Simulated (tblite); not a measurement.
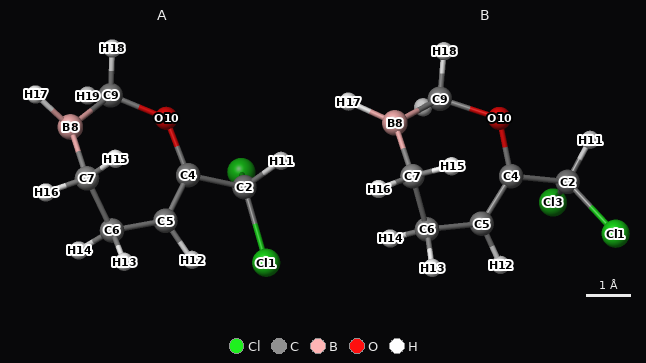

Two geometries of C6H9BCl2O, drawn at one scale. One is the start of a relaxation, the other its converged end. Style: ball-and-stick. Shown at a tilt.

Level of theory: GFN2-xTB geometry optimisation, gas phase (tblite 0.8.0). 

**Which of the two is the end point?**

Structure B is the relaxed one. The energy falls by 122.0 kJ/mol in 119 geometry steps. Cl1 moves most after the best rigid fit: 1.05 Å. By element the largest moves are Cl 1.05 Å, H 0.75 Å, O 0.40 Å, C 0.24 Å, B 0.20 Å. Among the contacts that change: Cl1–H12 1.978 → 2.734 Å, Cl1–C5 2.739 → 3.105 Å, C6–C7 1.484 → 1.542 Å, C9–O10 1.380 → 1.434 Å. Among the angles between lasting bonds that change: C4–O10–C9 133.2° → 119.1°, C7–B8–H17 112.2° → 123.2°, C2–C4–O10 117.8° → 108.6°. Groups turn about C2–C4 by about 50°, C9–O10 by about 25°. The run took 2.1 s on 1 thread of Arm Neoverse N1 (shared host).
